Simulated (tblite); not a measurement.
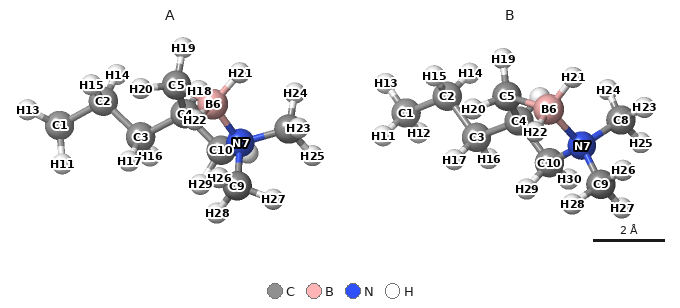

Two geometries of C8H20BN, drawn at one scale. One is the start of a relaxation, the other its converged end. The picture is a ball-and-stick view, seen at a tilt.

Level of theory: tblite, GFN2-xTB geometry optimisation, gas phase. 

Question: Which one is relaxed?

Answer: Structure B is the relaxed one. The largest move after the best rigid fit is that of H26, 1.83 Å. Largest moves by element: H 1.83 Å, C 0.69 Å, B 0.40 Å, N 0.17 Å. Near-neighbour distances that change, for instance: B6–N7 1.521 → 1.668 Å, C5–B6 1.573 → 1.639 Å, N7–C10 1.412 → 1.468 Å, C10–H29 1.136 → 1.092 Å. Among the angles between lasting bonds that change: C5–B6–H21 107.7° → 115.3°, B6–N7–C10 109.1° → 103.7°, C1–C2–H15 104.1° → 109.5°. Among other motions, torsion angles change about N7–C9 by about 50°, C1–C2 by about 40°, C4–C10 by about 35°. The energy falls by 1.574 eV in 166 geometry steps. The run took 1.4 s on 1 thread of Arm Neoverse V2, on a shared host.
